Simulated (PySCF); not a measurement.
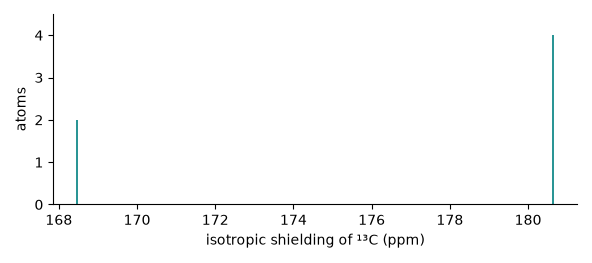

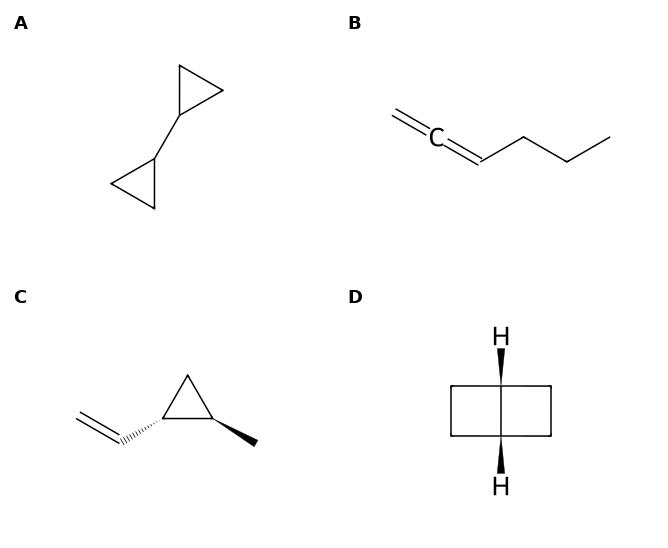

The sticks are computed shieldings of one of the molecules, for one fixed geometry (GFN2-xTB) with near-equal lines merged to their mean. Low shielding means a high chemical shift. Method: GIAO PBE0/pcSseg-1 NMR shielding, non-relativistic, gas phase (PySCF 2.14.0).

Match the spectrum to a structure.

Answer. A, `C1CC1C1CC1`. Its 6 C atoms give lines at 168.5 (2 atoms), 180.6 (4 atoms) ppm.

Cost: 4 timed runs behind this (PBE0/pcSseg-1 NMR shielding; inputs of 16 atoms) took 15 to 23 s of wall time each, on one thread (processor not recorded).
